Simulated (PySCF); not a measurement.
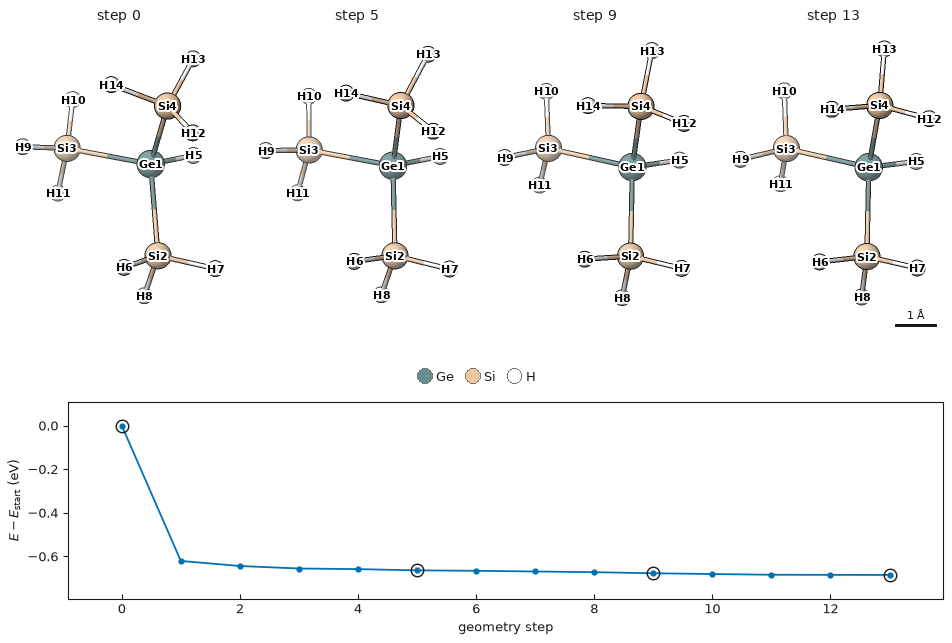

Frames of a relaxation of GeSi3H10, marked on the history of the run. A ball-and-stick model, seen from a free direction.

The start comes from GFN2-xTB. Its atoms were then displaced at random by about 0.03 Å.

Computed with PBE0-D3(BJ)/def2-SVP geometry optimisation, gas phase (PySCF). 

### What happens along the run?

The atom that moves furthest after the best rigid fit is H12 (0.76 Å). By element the largest moves are H 0.76 Å, Ge 0.17 Å, Si 0.15 Å. Some distances before and after: Si3–H9 1.383 → 1.495 Å, Si4–H12 1.391 → 1.495 Å, Ge1–H5 1.441 → 1.544 Å, Si4–H13 1.397 → 1.495 Å. Among the angles between lasting bonds that change: Si3–Ge1–Si4 116.7° → 109.4°, H13–Si4–H14 102.1° → 108.9°, H12–Si4–H13 115.4° → 108.8°. Among other motions, groups turn about Ge1–Si4 by about 30°. The energy falls by 0.685 eV in 13 geometry steps. From step 0 to 5: H9 moves most (0.29 Å), energy −0.664 eV. From step 5 to 9: H12 moves most (0.41 Å), energy −0.013 eV. From step 9 to 13: H12 moves most (0.26 Å), energy −0.008 eV.

```
step  E − E(0), eV
   0        0.0000
   1       -0.6205
   2       -0.6437
   3       -0.6552
   4       -0.6579
   5       -0.6637
   6       -0.6656
   7       -0.6688
   8       -0.6720
   9       -0.6769
  10       -0.6806
  11       -0.6837
  12       -0.6843
  13       -0.6847
```

A run of the PBE0-D3(BJ)/def2-SVP geometry optimisation behind this (14 atoms in its input) took 1.8 min (wall time) on one thread of Intel Xeon 6975P-C, with a peak memory of 0.53 GiB. The host was shared, so the time is rough.
